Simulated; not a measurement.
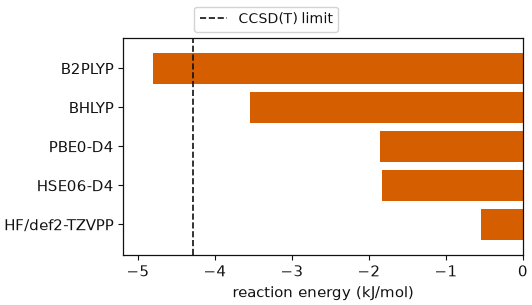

Electronic reaction energy of C₂H₈BFSi (B[SiH](C)CF) → C₂H₈BFSi (BC(F)C[SiH3]) (SMILES in brackets) at several levels (functionals in def2-TZVPP unless a basis is named), isolated molecules at PBE0-D4 triple-zeta geometries, minima by their frequencies, no zero-point or thermal terms. The line is frozen-core CCSD(T) at the basis limit (MP2 extrapolated from triple and quadruple zeta, plus CCSD(T) less MP2 in a smaller set). B2PLYP holds a correlation term that converges slowly with the basis, so part of the distance to the limit is basis error. No dispersion term is added to B2PLYP and BHLYP.

Question: Which level comes closest to the line (CCSD(T) limit), and which misses most?

Answer: Closest B2PLYP (−4.8 kJ/mol), against −4.3 kJ/mol; farthest HF/def2-TZVPP (−0.5 kJ/mol).

Question: What do zero-point energy and temperature add?

Answer: Zero-point change −5.0 kJ/mol; at 298.15 K and 1 bar the CCSD(T) limit plus thermal terms gives an enthalpy of reaction of −12.0 and a free energy of −6.4 kJ/mol (harmonic PBE0-D4 modes, ideal gas).

Caveats: one conformer of each flexible molecule.
